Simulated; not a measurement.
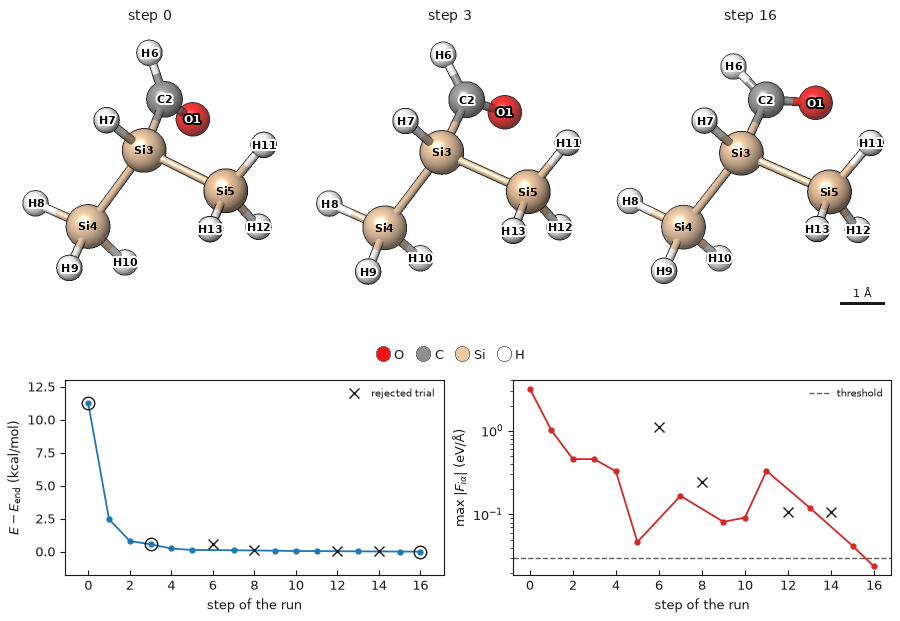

Frames of a relaxation of CH₈OSi₃ (coarse preliminary run), marked on the history of the run. The picture is a ball-and-stick view, seen at a tilt.

The start comes from a force field.

The calculation used an electronic-structure code, RKS PBE-D4/def2-SVP. (force threshold 0.03 eV/Å; at most 200 steps)

Describe the path.

The largest move after the best rigid fit is that of O1, 0.77 Å. By element the largest moves are O 0.77 Å, H 0.67 Å, Si 0.14 Å, C 0.04 Å. Some distances before and after: C2–Si3 1.824 → 1.953 Å, Si5–H13 1.428 → 1.506 Å, Si3–Si5 2.277 → 2.351 Å, Si4–H9 1.441 → 1.506 Å. Among the angles between lasting bonds that change: C2–Si3–Si5 110.6° → 104.5°, O1–C2–H6 126.1° → 120.5°, O1–C2–Si3 116.0° → 120.9°. Among other motions, groups turn about C2–Si3 by about 40°. After 12 accepted moves (16 points after the start) the energy has fallen by 11.2 kcal/mol. Largest force component: 3.2 eV/Å at the start, 0.024 eV/Å at the end. The line search rejected the trial steps at points 6, 8, 12, 14 of the run, counted from 0. From step 0 to 3: O1 moves most (0.32 Å), energy −10.7 kcal/mol. From step 3 to 16: O1 moves most (0.51 Å), energy −0.56 kcal/mol.

The run behind this (13 atoms in its input) took 26 s (wall time) on 4 threads of Arm Neoverse V1. Launch command: `dft run in.yaml --threads 4 --pin off --events-out ev --progress --plain --max-ram 10444MiB`. The host was shared with other jobs. The program was a development build.
